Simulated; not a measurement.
# Ga3Cu: what a guessed cell relaxes into, part 2 of 3

The task: take a trial cell of Ga3Cu to zero force and stress.

DFT PBE, scalar-relativistic, plane waves, PAW. Earlier steps stand in the parts before.

## (3) A loose first relaxation

input.yaml reads:

```yaml
crystal:
  lattice:
    - [-2.41010753, 2.41010753, 3.43601761]
    - [2.41010753, -2.41010753, 3.43601761]
    - [2.41010753, 2.41010753, -3.43601761]
  atoms:
    - { symbol: Ga, position: [0.75, 0.25, 0.5] }
    - { symbol: Ga, position: [0.25, 0.75, 0.5] }
    - { symbol: Ga, position: [0.0, 0.0, 0.0] }
    - { symbol: Cu, position: [0.5, 0.5, 0.0] }
basis:
  ecutwfc: 420
kpoints:
  mp_grid: { grid: [6, 6, 6] }
hamiltonian:
  xc: pbe
scf:
  occupations: { method: gaussian, width: 0.1 }
  lower_state_search: "off"
output:
  forces: true
  stress: true
  eigenvalues: true
relax:
  adjacent_minimum: "off"
  f_tol: 0.04
  max_steps: 70
  cell: { stress_tol: 0.4 }
```

Command:

```console
$ dft run input.yaml --threads 1 --pin off --max-ram 2560MiB --backend cpu --events-out ev --progress --plain --runs-dir out
```

The program printed:

```text
Warning: RAYON_NUM_THREADS=1 ignored (pool sized by the plan → 1); use --threads N
Engine: dft, x86_64-unknown-linux-gnu
Pseudopotentials: kind: paw
Pseudopotential: Ga, paw, valence charge 13, recommended cutoff 420 eV (normal), Ga.paw
Pseudopotential: Cu, paw, valence charge 19, recommended cutoff 420 eV (normal), Cu.paw
Functional definition: PBE
  parameter kappa = 0.804
  parameter beta = 0.06672455060314922
  exchange = pbe_x(kappa = kappa, mu = beta*pi^2/3)
  correlation = pbe_c(beta = beta)
Crystal: 4 atoms, lattice volume = 79.834 Å³
Basis set: ecut = 420 eV, 1511 PW (Γ), exchange–correlation on 72×72×72 points (8 copies of the dense FFT grid, shifted against one another)
Bands: 35, of which v1, the nominal top of the filled ones, is band 29 counted from 1 (28 counted from 0)
Symmetry: 16 space group operations
Space group: I4/mmm (ITA 139), of the structure as read, at distance tolerance 4.3e-5 Å
k-points: 30 of 216
Non-local potential: Ga, projectors of the file, l = 0: 2, l = 1: 2, l = 2: 3, l = 3: 1
Non-local potential: Cu, projectors of the file, l = 0: 3, l = 1: 2, l = 2: 3, l = 3: 1
PAW form: soft (Blöchl's): semilocal exchange-correlation on the pseudo side does not see the compensation charge
PAW one-centre angular grid: Ga, 590 points (default); XC on 64 Gauss nodes
PAW one-centre angular grid: Cu, 590 points (default); XC on 64 Gauss nodes
Initial density: superposition of atomic densities (neutral atoms: chi_scale 0, normalization atom), corrected by the library's trained network
Initial wavefunctions: pseudopotential atomic-orbital guess
Functional: x = pbe(κ = 0.804, μ = 0.2195149727645171), c = pbe(β = 0.06672455060314922)
SCF iter   1: F=—  HF=-17973.385930 eV  |F-HF|=—  |Δ(HF+E_count)|=         —  Δρ=2.59e-3  dr2=2.45e-3  ethr=1.77e-3  ⟨swp⟩=5.6  Hψ=3572  notcnv=0  defer=6
preconditioner: auto → Kerker (q_TF=auto, 2.587 Å⁻¹)  [metal: Δε(μ)=0.032 eV  Ē_g=13.444 eV  σ=0.100 eV  W_gap=0.18  n_scr=14 (ndim 8)  ℏωp=29.4 eV  f_vac=0.000  D(μ)=3.01/eV (n_scr^D=26)]
SCF iter   2: F=—  HF=-17973.385742 eV  |F-HF|=—  |Δ(HF+E_count)|=   1.88e-4  Δρ=1.03e-3  dr2=3.99e-4  ethr=4.23e-6  ⟨swp⟩=2.0  Hψ=2100  notcnv=0  defer=6
SCF iter   3: F=—  HF=-17973.385724 eV  |F-HF|=—  |Δ(HF+E_count)|=   1.72e-5  Δρ=5.66e-4  dr2=1.53e-4  ethr=6.88e-7  ⟨swp⟩=2.1  Hψ=1157  notcnv=0  defer=6
SCF iter   4: F=—  HF=-17973.385710 eV  |F-HF|=—  |Δ(HF+E_count)|=   1.46e-5  Δρ=1.20e-4  dr2=1.65e-5  ethr=2.63e-7  ⟨swp⟩=2.1  Hψ=1270  notcnv=0  defer=6
SCF iter   5: F=—  HF=-17973.385703 eV  |F-HF|=—  |Δ(HF+E_count)|=   6.41e-6  Δρ=3.75e-5  dr2=1.31e-6  ethr=2.84e-8  ⟨swp⟩=2.1  Hψ=1732  notcnv=0  defer=6
SCF iter   6: F=—  HF=-17973.385703 eV  |F-HF|=—  |Δ(HF+E_count)|=   8.96e-8  Δρ=1.90e-5  dr2=1.55e-7  ethr=2.26e-9  ⟨swp⟩=2.0  Hψ=1781  notcnv=0  defer=6
SCF iter   7: F=-17973.385703 eV  HF=-17973.385703 eV  |F-HF|=1.36e-8  |Δ(HF+E_count)|=   5.87e-8  Δρ=4.96e-6  dr2=2.29e-8  ethr=1.72e-10  ⟨swp⟩=7.7  Hψ=4645  notcnv=0
SCF 1 converged in 7 iterations: F = -17973.385703 eV  dr2 = 2.29e-8
relax step   1: F+E_penalty+E_count = -17973.38570323 eV  Δ(F+E_penalty+E_count) = +0.000e0 eV  max|allowed force component| = 1.735e-18 eV/Å  Δτ_max = 0.0000 Å  P = -6.713 GPa  Ω = 79.834 Å³  (7 SCF iters, dr2 threshold 1.00e-7 eV, accepted)
Crystal: 4 atoms, lattice volume = 69.358 Å³
Basis set: ecut = 420 eV, 1379 PW (Γ), exchange–correlation on 72×72×72 points (8 copies of the dense FFT grid, shifted against one another)
Initial density: handed on by an earlier stage of this run
Initial wavefunctions: those handed on with the density
iter 1 solved again at ethr=9.36e-4 eV; its pass at ethr=3.10e-3 eV (dr2=5.43e-1 eV) is discarded
SCF iter   1: F=—  HF=-17973.768838 eV  |F-HF|=—  |Δ(HF+E_count)|=         —  Δρ=3.10e-2  dr2=5.43e-1  ethr=9.36e-4  ⟨swp⟩=1.0  Hψ=5694  notcnv=0
preconditioner: auto → Kerker (q_TF=auto, 2.648 Å⁻¹)  [metal: Δε(μ)=0.020 eV  Ē_g=13.879 eV  σ=0.100 eV  W_gap=0.11  n_scr=14 (ndim 8)  ℏωp=31.5 eV  f_vac=0.000  D(μ)=3.17/eV (n_scr^D=26)]
SCF iter   2: F=—  HF=-17973.711029 eV  |F-HF|=—  |Δ(HF+E_count)|=   5.78e-2  Δρ=8.21e-3  dr2=6.43e-2  ethr=9.36e-4  ⟨swp⟩=2.0  Hψ=1399  notcnv=0
SCF iter   3: F=—  HF=-17973.699170 eV  |F-HF|=—  |Δ(HF+E_count)|=   1.19e-2  Δρ=5.04e-3  dr2=2.48e-2  ethr=1.11e-4  ⟨swp⟩=1.1  Hψ=1303  notcnv=0
SCF iter   4: F=—  HF=-17973.695523 eV  |F-HF|=—  |Δ(HF+E_count)|=   3.65e-3  Δρ=9.81e-4  dr2=1.37e-3  ethr=4.28e-5  ⟨swp⟩=2.0  Hψ=1160  notcnv=0  defer=2
SCF iter   5: F=—  HF=-17973.695858 eV  |F-HF|=—  |Δ(HF+E_count)|=   3.35e-4  Δρ=7.75e-4  dr2=2.39e-4  ethr=2.37e-6  ⟨swp⟩=2.0  Hψ=1773  notcnv=0  defer=2
SCF iter   6: F=—  HF=-17973.695486 eV  |F-HF|=—  |Δ(HF+E_count)|=   3.71e-4  Δρ=2.04e-4  dr2=2.27e-5  ethr=4.12e-7  ⟨swp⟩=2.0  Hψ=1763  notcnv=0  defer=2
SCF iter   7: F=—  HF=-17973.695500 eV  |F-HF|=—  |Δ(HF+E_count)|=   1.37e-5  Δρ=1.09e-4  dr2=8.23e-6  ethr=3.92e-8  ⟨swp⟩=2.0  Hψ=1888  notcnv=0  defer=2
SCF iter   8: F=—  HF=-17973.695498 eV  |F-HF|=—  |Δ(HF+E_count)|=   1.54e-6  Δρ=2.47e-5  dr2=2.42e-7  ethr=6.90e-10  ⟨swp⟩=6.5  Hψ=5226  notcnv=0
SCF iter   9: F=-17973.695498 eV  HF=-17973.695498 eV  |F-HF|=1.11e-7  |Δ(HF+E_count)|=   2.38e-7  Δρ=1.16e-5  dr2=9.77e-8  ethr=4.17e-10  ⟨swp⟩=5.4  Hψ=4232  notcnv=0
SCF 2 converged in 9 iterations: F = -17973.695498 eV  dr2 = 9.77e-8
relax step   2: F+E_penalty+E_count = -17973.69549810 eV  Δ(F+E_penalty+E_count) = -3.098e-1 eV  max|allowed force component| = 1.561e-17 eV/Å  Δτ_max = 0.0000 Å  P = -1.647 GPa  Ω = 69.358 Å³  energy of the carried Pulay correction = +3.496e-3 eV  (9 SCF iters, dr2 threshold 4.00e-7 eV, accepted)
Crystal: 4 atoms, lattice volume = 66.095 Å³
Basis set: ecut = 420 eV, 1307 PW (Γ), exchange–correlation on 72×72×72 points (8 copies of the dense FFT grid, shifted against one another)
iter 1 solved again at ethr=1.34e-4 eV; its pass at ethr=3.10e-3 eV (dr2=7.79e-2 eV) is discarded
SCF iter   1: F=—  HF=-17973.746492 eV  |F-HF|=—  |Δ(HF+E_count)|=         —  Δρ=1.24e-2  dr2=7.78e-2  ethr=1.34e-4  ⟨swp⟩=1.4  Hψ=5743  notcnv=0
preconditioner: auto → Kerker (q_TF=auto, 2.670 Å⁻¹)  [metal: Δε(μ)=0.058 eV  Ē_g=14.184 eV  σ=0.100 eV  W_gap=0.31  n_scr=14 (ndim 8)  ℏωp=32.3 eV  f_vac=0.000  D(μ)=1.95/eV (n_scr^D=14)]
SCF iter   2: F=—  HF=-17973.736982 eV  |F-HF|=—  |Δ(HF+E_count)|=   9.51e-3  Δρ=2.68e-3  dr2=6.28e-3  ethr=1.34e-4  ⟨swp⟩=2.0  Hψ=1359  notcnv=0
SCF iter   3: F=—  HF=-17973.735330 eV  |F-HF|=—  |Δ(HF+E_count)|=   1.65e-3  Δρ=1.95e-3  dr2=3.27e-3  ethr=1.08e-5  ⟨swp⟩=2.0  Hψ=1769  notcnv=0
SCF iter   4: F=—  HF=-17973.734844 eV  |F-HF|=—  |Δ(HF+E_count)|=   4.87e-4  Δρ=4.08e-4  dr2=1.35e-4  ethr=5.63e-6  ⟨swp⟩=2.0  Hψ=1223  notcnv=0
SCF iter   5: F=—  HF=-17973.734910 eV  |F-HF|=—  |Δ(HF+E_count)|=   6.67e-5  Δρ=2.54e-4  dr2=2.78e-5  ethr=2.33e-7  ⟨swp⟩=2.0  Hψ=1924  notcnv=0
SCF iter   6: F=—  HF=-17973.734870 eV  |F-HF|=—  |Δ(HF+E_count)|=   4.04e-5  Δρ=7.54e-5  dr2=2.45e-6  ethr=4.80e-8  ⟨swp⟩=2.0  Hψ=1815  notcnv=0
SCF iter   7: F=—  HF=-17973.734872 eV  |F-HF|=—  |Δ(HF+E_count)|=   2.36e-6  Δρ=3.04e-5  dr2=5.25e-7  ethr=6.90e-10  ⟨swp⟩=7.4  Hψ=5722  notcnv=0
SCF iter   8: F=-17973.734872 eV  HF=-17973.734872 eV  |F-HF|=3.27e-8  |Δ(HF+E_count)|=   4.13e-8  Δρ=6.81e-6  dr2=2.08e-8  ethr=6.90e-10  ⟨swp⟩=4.5  Hψ=3797  notcnv=0
SCF 3 converged in 8 iterations: F = -17973.734872 eV  dr2 = 2.08e-8
relax step   3: F+E_penalty+E_count = -17973.73487218 eV  Δ(F+E_penalty+E_count) = -3.937e-2 eV  max|allowed force component| = 9.541e-18 eV/Å  Δτ_max = 0.0000 Å  P = +0.993 GPa  Ω = 66.095 Å³  energy of the carried Pulay correction = +4.689e-3 eV  (8 SCF iters, dr2 threshold 4.00e-7 eV, accepted)
[... from here on, the SCF cycles and remarks between the steps are left out ...]
relax step   4: F+E_penalty+E_count = -17973.81528976 eV  Δ(F+E_penalty+E_count) = -8.042e-2 eV  max|allowed force component| = 7.806e-18 eV/Å  Δτ_max = 0.0000 Å  P = +3.445 GPa  Ω = 63.646 Å³  energy of the carried Pulay correction = +5.620e-3 eV  (8 SCF iters, dr2 threshold 4.00e-7 eV, accepted)
relax step   5: F+E_penalty+E_count = -17973.89036064 eV  Δ(F+E_penalty+E_count) = -7.507e-2 eV  max|allowed force component| = 2.082e-17 eV/Å  Δτ_max = 0.0000 Å  P = +2.511 GPa  Ω = 64.446 Å³  energy of the carried Pulay correction = +5.313e-3 eV  (7 SCF iters, dr2 threshold 4.00e-7 eV, accepted)
relax step   6: F+E_penalty+E_count = -17974.01027076 eV  Δ(F+E_penalty+E_count) = -1.199e-1 eV  max|allowed force component| = 5.204e-18 eV/Å  Δτ_max = 0.0000 Å  P = +1.095 GPa  Ω = 64.559 Å³  energy of the carried Pulay correction = +5.269e-3 eV  (6 SCF iters, dr2 threshold 4.00e-7 eV, accepted)
relax step   7: F+E_penalty+E_count = -17974.03095491 eV  Δ(F+E_penalty+E_count) = -2.068e-2 eV  max|allowed force component| = 6.939e-18 eV/Å  Δτ_max = 0.0000 Å  P = +1.000 GPa  Ω = 63.999 Å³  energy of the carried Pulay correction = +5.484e-3 eV  (6 SCF iters, dr2 threshold 4.00e-7 eV, accepted)
relax step   8: F+E_penalty+E_count = -17974.04231421 eV  Δ(F+E_penalty+E_count) = -1.136e-2 eV  max|allowed force component| = 1.388e-17 eV/Å  Δτ_max = 0.0000 Å  P = +0.230 GPa  Ω = 64.823 Å³  energy of the carried Pulay correction = +5.169e-3 eV  (6 SCF iters, dr2 threshold 4.00e-7 eV, accepted)
relax step   9: F+E_penalty+E_count = -17974.04988204 eV  Δ(F+E_penalty+E_count) = -7.568e-3 eV  max|allowed force component| = 1.388e-17 eV/Å  Δτ_max = 0.0000 Å  P = +0.549 GPa  Ω = 64.823 Å³  stress off target by 9.15e-1 GPa  SCF on the basis re-selected at this cell (its energy is not comparable with the rows above)  (6 SCF iters)
relax step  10: F+E_penalty+E_count = -17974.05081201 eV  Δ(F+E_penalty+E_count) = -9.300e-4 eV  max|allowed force component| = 1.518e-18 eV/Å  Δτ_max = 0.0000 Å  P = -0.022 GPa  Ω = 65.355 Å³  energy of the carried Pulay correction = -2.350e-4 eV  (6 SCF iters, dr2 threshold 4.00e-7 eV, accepted)
iter 1 solved again at ethr=5.08e-9 eV; its pass at ethr=3.10e-3 eV (dr2=2.94e-6 eV) is discarded
SCF iter   1: F=—  HF=-17974.050647 eV  |F-HF|=—  |Δ(HF+E_count)|=         —  Δρ=4.03e-4  dr2=2.20e-6  ethr=5.08e-9  ⟨swp⟩=3.2  Hψ=6616  notcnv=0
preconditioner: auto → none  [insulator: Δε(μ)=0.226 eV  Ē_g=14.372 eV  σ=0.100 eV  W_gap=0.69  n_scr=14 (ndim 8)  ℏωp=32.5 eV  f_vac=0.000  D(μ)=0.98/eV (n_scr^D=2)  ε∞_Penn≈6.1]
SCF iter   2: F=—  HF=-17974.050936 eV  |F-HF|=—  |Δ(HF+E_count)|=   2.89e-4  Δρ=2.02e-4  dr2=5.70e-7  ethr=3.79e-9  ⟨swp⟩=1.0  Hψ=1050  notcnv=0
SCF iter   3: F=—  HF=-17974.051032 eV  |F-HF|=—  |Δ(HF+E_count)|=   9.58e-5  Δρ=1.21e-5  dr2=3.08e-8  ethr=9.83e-10  ⟨swp⟩=2.8  Hψ=1785  notcnv=0
iter 4 did not close the SCF: its close was put off for the readings that it lacked (scf_convergence_deferred on its scf_iter line)
SCF iter   4: F=-17974.051032 eV  HF=-17974.051032 eV  |F-HF|=4.51e-10  |Δ(HF+E_count)|=   1.22e-7  Δρ=6.25e-7  dr2=6.92e-11  ethr=5.32e-11  ⟨swp⟩=2.0  Hψ=1772  notcnv=0
iter 5 did not close the SCF: its close was put off for the readings that it lacked (scf_convergence_deferred on its scf_iter line)
SCF iter   5: F=-17974.051032 eV  HF=-17974.051032 eV  |F-HF|=7.28e-12  |Δ(HF+E_count)|=  4.62e-10  Δρ=1.36e-7  dr2=6.72e-12  ethr=1.00e-12  ⟨swp⟩=1.0  Hψ=1050  notcnv=0
iter 6 did not close the SCF: its close was put off for the readings that it lacked (scf_convergence_deferred on its scf_iter line)
SCF iter   6: F=-17974.051032 eV  HF=-17974.051032 eV  |F-HF|=7.28e-12  |Δ(HF+E_count)|=  3.64e-12  Δρ=8.49e-8  dr2=2.37e-12  ethr=1.00e-12  ⟨swp⟩=1.0  Hψ=1050  notcnv=0
iter 7 did not close the SCF: its close was put off for the readings that it lacked (scf_convergence_deferred on its scf_iter line)
SCF iter   7: F=-17974.051032 eV  HF=-17974.051032 eV  |F-HF|=0.00e0  |Δ(HF+E_count)|=  3.64e-12  Δρ=1.61e-8  dr2=4.78e-14  ethr=1.00e-12  ⟨swp⟩=1.0  Hψ=1050  notcnv=0
SCF iter   8: F=-17974.051032 eV  HF=-17974.051032 eV  |F-HF|=0.00e0  |Δ(HF+E_count)|=  3.64e-12  Δρ=2.10e-9  dr2=1.39e-15  ethr=1.00e-12  ⟨swp⟩=1.2  Hψ=2283  notcnv=0
SCF 11 converged in 8 iterations: F = -17974.051032 eV  dr2 = 1.39e-15
relax step  11: F+E_penalty+E_count = -17974.05103191 eV  Δ(F+E_penalty+E_count) = -2.199e-4 eV  max|allowed force component| = 1.735e-18 eV/Å  Δτ_max = 0.0000 Å  P = -0.023 GPa  Ω = 65.355 Å³  stress off target by 3.90e-2 GPa  SCF on the basis re-selected at this cell (its energy is not comparable with the rows above)  (8 SCF iters)
basis re-selected at this cell: Δ(F+E_penalty+E_count) = -2.199e-4 eV, ΔP = -0.002 GPa vs the last step (what re-selecting the basis moved, of the pressure what is left beyond the Pulay correction that the steps carried, after the strain that the cell walked since its last selection, with what the two solves' SCF thresholds leave and, on support functions, any second-order correction that the steps lacked; it is no measure of the basis error at this ecutwfc). This SCF's stress stands 3.90e-2 GPa from its target on what of the cell is left free (relax.cell.stress_tol is 4.00e-1 GPa) and its largest allowed force component is 1.73e-18 eV/Å (relax.f_tol is 4.00e-2 eV/Å): within both
SCF converged after 8 iterations
Free energy (F): -17974.051032 eV
Harris-Foulkes:  -17974.051032 eV  (|F-HF|=0.00e0)
Internal energy: -17974.046136 eV  (E = F + TS)
E sigma→0 (E₀):  -17974.048584 eV
Entropy (-TS):   -0.004896 eV (-1.224 meV/atom)
Fermi energy:    11.554315 eV
--- Per-component energies (eV) ---
  E_band       = -490.999877
  E_kinetic    = 644.988273
  E_local      = -9882.917820  (includes V_loc(G=0)·N_el)
  E_nonlocal   = 1663.102441
  E_hartree    = 4527.359190
  E_xc         = -296.961595
  E_vxc        = -289.221223  (∫ρ·V_xc dr)
  E_paw        = -7626.637756  (= ΣΔE_a)
  E_vpaw       = -1681.669762  (= ΣTr[D̂ρ^β])
  E_aug_tail   = -0.000168  (compensation charges beyond the density's cutoff)
  E_ewald      = -7002.978703
  E_smearing   = -0.004896  (= −TS)
  E_closure    = 0.000000  (closes the sum)
  Σ components = -17974.051032   (vs F -17974.051032, Δ=0.00e0)
--- Forces (eV/Å), atoms counted from 1 ---
  atom   1  Ga     0.00000000    -0.00000000     0.00000000
  atom   2  Ga     0.00000000     0.00000000     0.00000000
  atom   3  Ga     0.00000000     0.00000000     0.00000000
  atom   4  Cu     0.00000000     0.00000000     0.00000000
  max |Σ_I F_I| component: 3.00e-29 eV/Å
--- Stress (GPa, compression-positive) ---
       -0.038977       0.000000       0.000000
        0.000000      -0.038977      -0.000000
        0.000000      -0.000000       0.007903
  P = ⅓ Tr σ = -0.0234 GPa (-0.234 kbar)
--- Band table (eV; the first three rows and the last of 30) ---
  k-point 0: bands = ["-100.9966", "-58.3932", "-58.3726", "-58.3726", "-3.4582", "-3.3956", "-3.3583", "-3.3139", "-3.3139", "-3.2652", "-3.2652", "-3.2364", "-3.1639", "-3.1322", "-3.0911", "-3.0635", "-3.0427", "-3.0427", "-2.9701", "0.3719", "8.1839", "8.3984", "8.3999", "8.3999", "8.8514", "9.5687", "10.9550", "11.2375", "12.3149", "12.3149", "12.6782", "12.6782", "14.1507", "14.2206", "14.5226"]
  k-point 1: bands = ["-100.9965", "-58.3932", "-58.3726", "-58.3726", "-3.4199", "-3.3546", "-3.3535", "-3.3101", "-3.2911", "-3.2764", "-3.2760", "-3.1819", "-3.1537", "-3.1307", "-3.1199", "-3.0869", "-3.0814", "-3.0729", "-3.0007", "0.8883", "7.6806", "8.1045", "8.2832", "8.3338", "8.6000", "10.0404", "10.2750", "10.3563", "10.5558", "10.9441", "12.4559", "14.2480", "15.0250", "16.9032", "16.9623"]
  k-point 2: bands = ["-100.9966", "-58.3932", "-58.3726", "-58.3726", "-3.3822", "-3.3401", "-3.3311", "-3.3200", "-3.2708", "-3.2520", "-3.2410", "-3.2357", "-3.1569", "-3.1412", "-3.1245", "-3.1173", "-3.1078", "-3.0740", "-3.0129", "2.4319", "6.6123", "7.2286", "7.7651", "8.1990", "8.5970", "8.9922", "9.4486", "9.7494", "9.7896", "10.2592", "12.3756", "13.4646", "18.7686", "19.0502", "19.3787"]
  k-point 29: bands = ["-100.9966", "-58.3932", "-58.3726", "-58.3726", "-3.4561", "-3.4451", "-3.4451", "-3.4262", "-3.3300", "-3.2790", "-3.1941", "-3.1342", "-3.1338", "-3.1338", "-3.0790", "-3.0191", "-3.0191", "-3.0120", "-2.9702", "2.3986", "3.2073", "7.9240", "8.7666", "8.7971", "8.7971", "8.8584", "9.4238", "9.4238", "11.0197", "11.9778", "17.5309", "18.0469", "18.0469", "18.3312", "19.9437"]
--- Relaxed structure (9 steps of the walk, 9 accepted, 2 SCFs on fresh bases) ---
  F+E_penalty+E_count = -17974.05103191 eV   max|allowed force component| = 1.735e-18 eV/Å   (the final SCF, on the basis selected at the relaxed cell)
  cell:  # Å, volume = 65.3546 Å³
    - [-2.023191828388225, 2.023191828388225, 3.9915559902081803]
    - [2.023191828388225, -2.023191828388225, 3.9915559902081803]
    - [2.023191828388225, 2.023191828388225, -3.9915559902081803]
  atoms:
    - { symbol: Ga, position: [0.7500000000000001, 0.24999999999999994, 0.5000000000000001] }
    - { symbol: Ga, position: [0.24999999999999994, 0.7500000000000001, 0.5000000000000001] }
    - { symbol: Ga, position: [1.7220242440595661e-34, 2.016616323068033e-34, 4.061858996659792e-35] }
    - { symbol: Cu, position: [0.5, 0.5, 5.735467605734496e-35] }
```

It took 31 s on 1 thread of Intel Xeon 6975P-C (Granite Rapids), shared host; peak memory 0.43 GiB.

The steps of the relaxation:

```csv
step,E - E(step 1) (eV/cell),largest force component (eV/Å),pressure (GPa),volume (Å³)
1,0.0000,0.0000,-6.71,79.83
2,-0.3098,0.0000,-1.65,69.36
3,-0.3492,0.0000,0.99,66.10
4,-0.4296,0.0000,3.45,63.65
5,-0.5047,0.0000,2.51,64.45
6,-0.6246,0.0000,1.09,64.56
7,-0.6453,0.0000,1.00,64.00
8,-0.6566,0.0000,0.23,64.82
9,-0.6642,0.0000,0.55,64.82
10,-0.6651,0.0000,-0.02,65.35
11,-0.6653,0.0000,-0.02,65.35
```

Step 1 is the start. Steps 9, 11 each repeat the geometry before them on a plane-wave basis chosen anew, so the energy can jump there without any move.

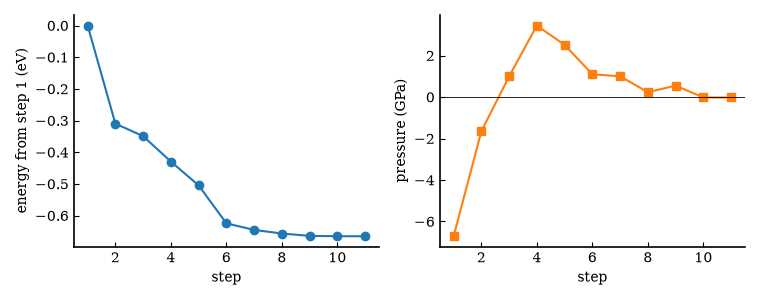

Energy and pressure along the relaxation.

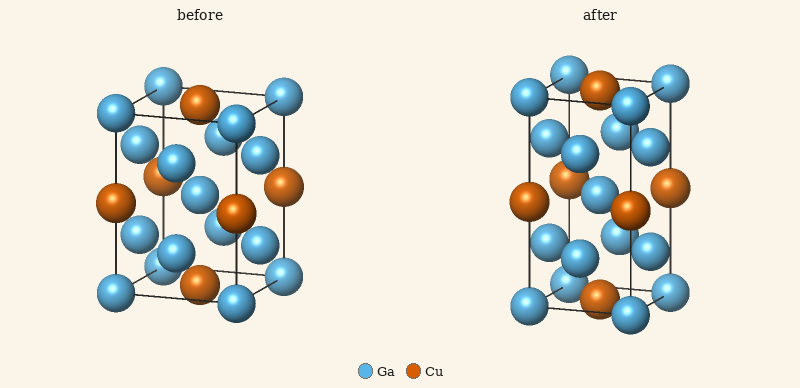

Before and after, at one scale.

Lengths and angles in the start's conventional setting:

|  | before | after | change |
| --- | --- | --- | --- |
| a (Å) | 4.820 | 4.046 | -16.1 % |
| b (Å) | 4.820 | 4.046 | -16.1 % |
| c (Å) | 6.872 | 7.983 | +16.2 % |
| volume (Å³/atom) | 19.96 | 16.34 | -18.1 % |
| shortest distance (Å) | 2.960 | 2.842 | -4.0 % |
| space group (0.01 Å) | I4/mmm | I4/mmm | same |

Forces and stress were held to the start's 16 operations: a distortion of lower symmetry was not tested.

(Part 2 of 3 ends here.)
